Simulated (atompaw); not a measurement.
# A PAW (atompaw) potential for La, from input to tests

Aim: build the potential from the settings below, then test how well it stands in for the atom: scattering, ghost states and the plane-wave cutoff that it needs.

Method: atompaw 4.2.0.5, PBE, scalar-relativistic.

### Step 1. Settings

Typed settings, in words:

```
element                 : lanthanum (La, Z = 57)
type                    : PAW
frozen core             : [Kr] 4d10
valence charge          : 11
reference configuration : 4f0 5s2 5p6 5d1 6s0 6p0 (charge +2)
partial waves           : 5s (bound): rc 2.00 bohr; 6s (bound, empty): rc 3.00 bohr; 5p (bound): rc 2.60 bohr; 6p (bound, empty): rc 2.60 bohr; 5d (bound): rc 3.00 bohr; 5d channel at 1.95 Ry: rc 3.00 bohr; 4f (bound, empty): rc 1.30 bohr; 4f channel at 1.75 Ry: rc 1.30 bohr
local potential         : vpsmatchnc scheme with l = 4 at 0 Ry, radius 2.00 bohr
core correction         : smooth core density matched at 1.90 bohr
augmentation charge     : sinc compensation charge, radius 2.65 bohr; PAW radius 3.00 bohr; waves and projectors: modrrkj vanderbiltortho
```

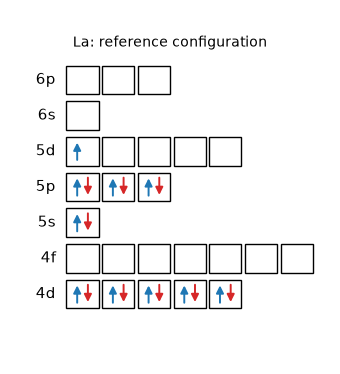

The outer shells as boxes. The arrows follow Hund's rule for the drawing; the calculation itself is spin-unpolarised.

The nodes and maxima of the atom's own shells, from an earlier all-electron run, set the scale for the radii.

All-electron outer shells of the reference configuration (PBE, scalar-relativistic, ld1.x):

| shell | level (eV) | outermost node (bohr) | outermost maximum (bohr) |
| --- | --- | --- | --- |
| 4p | -212.73 | 0.34 | 0.63 |
| 4d | -116.57 | 0.32 | 0.68 |
| 5s | -51.52 | 0.77 | 1.41 |
| 5p | -34.92 | 0.83 | 1.58 |
| 4f | -16.97 | – | 0.75 |
| 5d | -14.70 | 0.95 | 2.13 |
| 6s | -13.52 | 1.84 | 3.43 |
| 6p | -9.95 | 2.13 | 4.13 |

### Step 2. The generation run

The input, La.input:

```
La 57
GGA-PBE scalarrelativistic loggrid 2001 logderivrange -6 5 276
6 6 5 4 0 0
6 0 0
6 1 0
5 2 1
4 3 0
0 0 0
c
c
c
c
v
v
c
c
c
v
v
c
c
v
v
3
3.00 2.65 2.00 1.90
n
n
y
1.95
n
y
1.75
n
modrrkj vanderbiltortho sinc
4 0 vpsmatchnc
2.00
3.00
2.60
2.60
3.00
3.00
1.30
1.30
PWSCFOUT
UPFDX 0.0125d0 UPFXMIN -7.d0 UPFZMESH 57.d0
END
```

Command:

```console
atompaw < La.input > La.log
```

Output in the file La (summary file):

```text
 Completed calculations for La (AE)

 Exchange-correlation type: GGA, Perdew-Burke-Ernzerhof

 Radial integration grid is logarithmic 
 r0 =   1.1779470E-04 h =   6.7142977E-03   n =      2001 rmax =   8.0000000E+01

 Scalar relativistic calculation

 AEatom converged in  29 iterations
   nz     =  57.00
   delta  =       9.422018587197E-17

 All Electron Orbital energies:         
  n  l      occupancy      energy
  1  0      2.0000000E+00 -2.8492046E+03
  2  0      2.0000000E+00 -4.5435199E+02
  3  0      2.0000000E+00 -9.7918231E+01
  4  0      2.0000000E+00 -2.0520609E+01
  5  0      2.0000000E+00 -3.7868142E+00
  6  0      0.0000000E+00 -9.9373808E-01
  2  1      6.0000000E+00 -4.0729860E+02
  3  1      6.0000000E+00 -8.2895067E+01
  4  1      6.0000000E+00 -1.5635432E+01
  5  1      6.0000000E+00 -2.5664086E+00
  6  1      0.0000000E+00 -7.3090995E-01
  3  2      1.0000000E+01 -6.1317835E+01
  4  2      1.0000000E+01 -8.5675337E+00
  5  2      1.0000000E+00 -1.0802625E+00
  4  3      0.0000000E+00 -1.2471248E+00

 Total energy
   Total                    :   -16985.33199797822454

 ---
 Completed calculations for La (SC)

 Exchange-correlation type: GGA, Perdew-Burke-Ernzerhof

 Radial integration grid is logarithmic 
 r0 =   1.1779470E-04 h =   6.7142977E-03   n =      2001 rmax =   8.0000000E+01

 Scalar relativistic calculation

 SCatom converged in   4 iterations
   nz     =  57.00
   delta  =       2.679477742504E-16

 Valence Electron Orbital energies:         
  n  l      occupancy      energy
   5  0      2.0000000E+00 -3.7868142E+00
   6  0      0.0000000E+00 -9.9373808E-01
   5  1      6.0000000E+00 -2.5664086E+00
   6  1      0.0000000E+00 -7.3090995E-01
   5  2      1.0000000E+00 -1.0802625E+00
   4  3      0.0000000E+00 -1.2471248E+00

 Total energy
   Total                    :   -16985.33199797849375
   Valence                  :     -456.63557286268474

 PAW parameters: 
       lmax =            3
         rc =    3.0002549468383508     
        irc =         1512
   rc_shape =    2.6586935749087521     
    rc_vloc =    2.0053526433464675     
    rc_core =    1.9004720527469185     
   Vloc: VPS match (norm-conservation) with l= 4;e=   0.0000E+00
   Projector type: modified RKKJ projectors + Vanderbilt ortho.
   Sinc^2 compensation charge shape zeroed at   2.6587E+00

 Number of basis functions     8
 No.   n  nodes  l      Energy         Cp coeff         Occ
  1    5    4    0   -0.3786814E+01 -0.1909334E+01  0.2000000E+01
  2    6    5    0   -0.9937381E+00 -0.1190522E+02  0.0000000E+00
  3    5    3    1   -0.2566409E+01 -0.6150936E+04  0.6000000E+01
  4    6    4    1   -0.7309099E+00 -0.2914138E+05  0.0000000E+00
  5    5    2    2   -0.1080262E+01 -0.4450193E+02  0.1000000E+01
  6  999    3    2    0.1950000E+01 -0.7332274E+01  0.0000000E+00
  7    4    0    3   -0.1247125E+01  0.1151970E+02  0.0000000E+00
  8  999    1    3    0.1750000E+01  0.2855450E+00  0.0000000E+00

 Eigenvalues of overlap operator (in the basis of projectors):
    1        2.95542919E-01
    2        4.11759388E-01
    3        1.85477183E+00
    4        2.10711670E+00
    5        1.92559770E+01
    6        3.52796969E+02
    7        3.71520052E+04
    8        2.97821388E+12

 Orbital leakage outside PAW augmentation regions
   orb  is_core?  %out_of_sphere
   1 0    T           0.00
   2 0    T           0.00
   3 0    T          -0.00
   4 0    T           0.00
   5 0    F           1.07
   6 0    F          75.39
   2 1    T           0.00
   3 1    T           0.00
   4 1    T           0.00
   5 1    F           4.04
   6 1    F          88.36
   3 2    T           0.00
   4 2    T           0.00
   5 2    F          29.24
   4 3    F           1.75

 Summary of PAW energies
   Total valence energy     :   -456.63557334699362
   Smooth energy            :    -15.25372099697776
   One center               :   -441.38185235001589
   Smooth kinetic           :     14.58397133345867
   Vloc energy              :    -28.56785985603208
   Smooth exch-corr         :     -9.50161710238107
   One-center xc            :   -396.09363135760390
```

Wall time 6.5 s (1 thread of Intel Xeon 6975P-C, shared host).

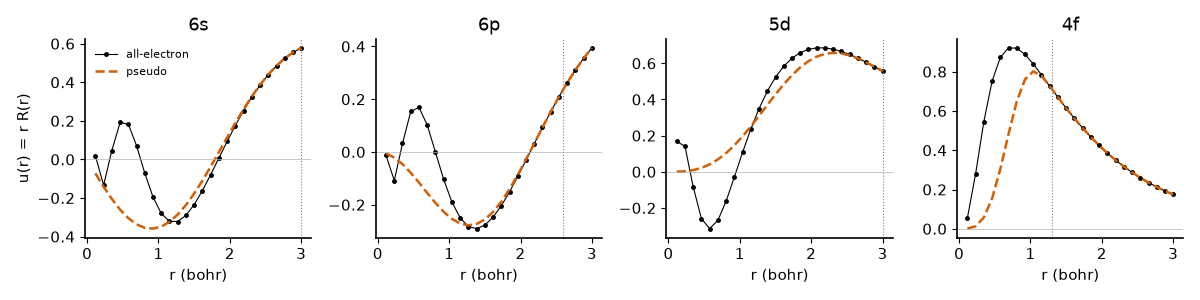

All-electron and pseudo partial waves (6s, 6p, 5d, 4f), with the matching radii dotted. The curves join 26 sampled radii, too few to resolve the innermost nodes.

### Step 3. Does it scatter like the atom?

Taken from the files of the generation run. The phase is arctan(r·u′/u) with u = r·R, unwrapped, with energies in Ry. A pole is an energy at which the radial function vanishes at the test radius. The pseudo phase is shifted by a multiple of π to meet the all-electron one at the reference energy. Levels narrower than the energy grid can be missing from the poles. The last column is the largest difference on the grid between −1 and +1 Ry.

| channel | radius (bohr) | reference (Ry) | poles AE | poles PS | window around the reference with phases within 0.05 rad (Ry) | largest difference near zero (rad) |
| --- | --- | --- | --- | --- | --- | --- |
| s | 3.00 | -0.99 | -3.69, 2.01 | -3.69, 1.84 | below 3.1 | 0.009 |
| p | 3.00 | -0.73 | -2.33, 3.23 | -2.33, 3.29 | the whole range | 0.005 |
| d | 3.00 | -1.08 | -0.29 | -3.57, -0.30 | -3.5 to 1.5 | 0.015 |
| f | 3.00 | -1.25 | -1.19, 2.32 | -1.17, 3.07 | -1.2 to -0.5 | 0.659 |

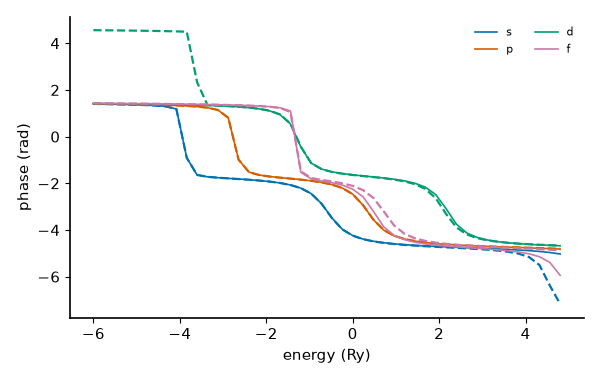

Phases by channel: all-electron solid, pseudo dashed.

### Step 4. Cutoff and ghost test in a Bessel basis

This step uses the generator's waves and projectors in a separate script. Basis: spherical Bessel functions vanishing at 20 bohr, q² up to the cutoff; potential fixed at the reference.

All-electron valence levels (Ry): 5s -3.7868, 6s -0.9937, 5p -2.5664, 6p -0.7309, 5d -1.0803, 4f -1.2471. The lowest levels of each channel (Ry) by cutoff; the last column sums, over occupied levels, occupation times the distance from the level at 400 Ry. A positive value at high cutoff is not a bound level.

| cutoff (Ry) | s #1 | s #2 | s #3 | p #1 | p #2 | p #3 | d #1 | d #2 | f #1 | Σ f·Δε (mRy) |
| --- | --- | --- | --- | --- | --- | --- | --- | --- | --- | --- |
| 8 | -3.7862 | -0.9937 | -0.4244 | -7.4799 | -2.5601 | -0.7025 | -1.0787 | -0.4155 | -0.3542 | 40.7 |
| 10 | -3.7864 | -0.9937 | -0.4245 | -7.4888 | -2.5614 | -0.7296 | -1.0810 | -0.4160 | -0.3594 | 31.8 |
| 12 | -3.7865 | -0.9937 | -0.4245 | -7.5378 | -2.5636 | -0.7308 | -1.0954 | -0.9623 | -0.3647 | 32.5 |
| 15 | -3.7866 | -0.9937 | -0.4247 | -7.6526 | -2.5660 | -0.7308 | -2.6754 | -1.0800 | -0.3739 | 3.2 |
| 18 | -3.7868 | -0.9939 | -0.9745 | -7.7255 | -2.5663 | -0.7309 | -3.3441 | -1.0802 | -0.3822 | 0.7 |
| 21 | -3.7868 | -2.2850 | -0.9937 | -7.7843 | -2.5663 | -0.7309 | -3.4619 | -1.0802 | -0.3943 | 0.4 |
| 25 | -3.7868 | -3.4305 | -0.9937 | -7.8425 | -2.5664 | -0.7309 | -3.5152 | -1.0802 | -0.4306 | 0.3 |
| 400 | -7.0602 | -3.7868 | -0.9937 | -7.8968 | -2.5664 | -0.7309 | -3.5963 | -1.0803 | -1.2471 | 0.0 |

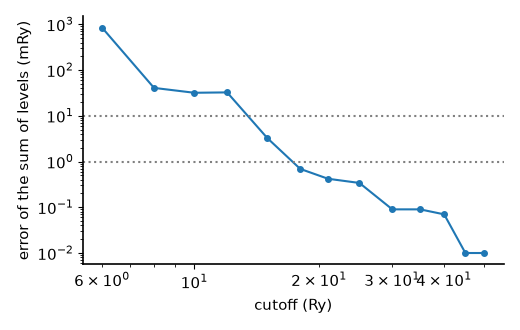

Occupation-weighted error of the valence levels against the cutoff; the dotted lines mark 10 and 1 mRy.

The sum stays within 10 mRy from 15 Ry and within 1 mRy from 18 Ry. The sum leaves out empty levels, which can need more. Ghost test: ghost states, bound below the all-electron valence or empty levels of the same l: p at -107.4 eV, s at -96.1 eV, d at -48.9 eV.

### Step 5. Results

```
                                                quantity                                              value
               cutoffs for 10 and 1 mRy, occupied levels                                    15 Ry and 18 Ry
                                            bound ghosts    p at -107.44 eV, s at -96.06 eV, d at -48.93 eV
largest phase difference near zero energy, channels read                                          0.659 rad
         lowest eigenvalue of the overlap (Bessel basis)                                          0.471 (s)
        share of valence orbitals outside the PAW sphere  5s 1 %, 6s 75 %, 5p 4 %, 6p 88 %, 5d 29 %, 4f 2 %
                                                UPF file                                            written
```

It has a bound ghost (p, s, d), a state that the atom doesn't have, and that rules the file out. By its cutoff, 15 Ry for the looser tolerance, it is soft on the atom at that tolerance. That counts occupied waves only; other projectors can need more. Of the channels read, f scatters worst near zero energy, by up to 0.66 rad. The pseudo curves have a pole with no partner nearby in the atom's: d at -3.57 Ry. These are tests on the free atom; a crystal test is still owed.
